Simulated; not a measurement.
# 76SiO₂–24K₂O (mol %) glass before and after relaxation

A 76SiO₂–24K₂O (mol %) glass at 2.46 g/cm³. The cell comes from a melt at 4000 K, run with the pair potential of Pedone and co-workers (2006) and cooled to 300 K at 25 K/ps. After that cell and atoms were relaxed with PBE, which took the density from 2.46 to 2.41 g/cm³. The plots compare the cell that the potential left with the relaxed one, as smoothed shares.

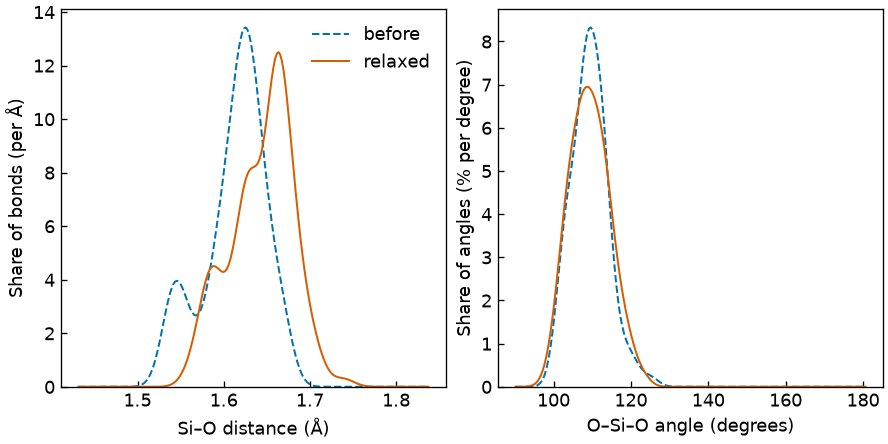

The mean Si–O bond goes from 1.613 to 1.644 Å. The O–Si–O angles average 109.4° before and 109.4° after, with standard deviations of 4.7° and 5.0°. The relaxation frees 57 meV per atom. No Si atom changes its number of O neighbours.

Values given without a source come from calculations.

Measured cost of the runs behind these results (PBE, K18Si29O67, 114 atoms, k-mesh 1×1×1, cutoff 420 eV), all on 4 threads of Intel Xeon Platinum 8488C (Sapphire Rapids), shared host:

| run | wall time |
| --- | --- |
| SCF | 13 s |
| cell relaxation | 7.9 min |
